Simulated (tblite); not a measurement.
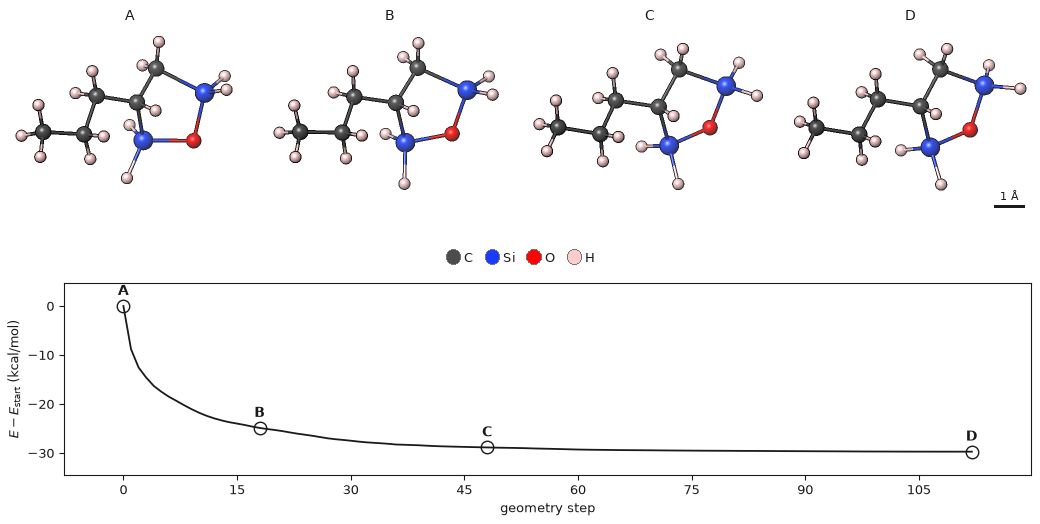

Frames of a relaxation of C₅H₁₄OSi₂, marked on the history of the run. A ball-and-stick model, seen at a tilt.

These are results of tblite, GFN2-xTB geometry optimisation, gas phase, not measurements. 

Q: What happens along the run?

A: The atom that moves furthest after the best rigid fit is an H atom (1.28 Å). Largest moves by element: H 1.28 Å, O 0.54 Å, Si 0.46 Å, C 0.33 Å. Near-neighbour distances that change, for instance: O–Si 1.732 → 1.638 Å, C–Si 1.860 → 1.915 Å, C–C 1.474 → 1.528 Å, C–H 1.127 → 1.093 Å. Bond angles that change, for instance: Si–O–Si 101.3° → 119.8°, C–C–Si 97.2° → 107.8°, H–C–H 115.7° → 106.3°. Groups turn about C–Si by about 40°, C–C by about 25°, O–Si by about 25°. The energy falls by 29.7 kcal/mol in 112 geometry steps. From step 0 to 18: an H atom moves most (0.63 Å), energy −24.9 kcal/mol. From step 18 to 48: an H atom moves most (0.59 Å), energy −3.97 kcal/mol. From step 48 to 112: an H atom moves most (0.45 Å), energy −0.87 kcal/mol.

```tsv
step	E − E(0), kcal/mol
0	0.00
1	-8.77
2	-12.53
3	-14.58
4	-16.29
5	-17.47
6	-18.50
7	-19.35
8	-20.22
9	-21.04
10	-21.77
15	-23.98
21	-25.52
26	-26.73
31	-27.65
37	-28.29
42	-28.61
48	-28.84
53	-28.99
58	-29.19
64	-29.35
69	-29.42
74	-29.48
80	-29.53
85	-29.57
91	-29.62
96	-29.66
101	-29.68
107	-29.70
112	-29.71
```

The GFN2-xTB geometry optimisation behind this (22 atoms in its input) took 1.9 s (wall time) on one thread of Arm Neoverse N1, with a peak memory of 0.18 GiB. The host was shared with other jobs, which can slow a run.
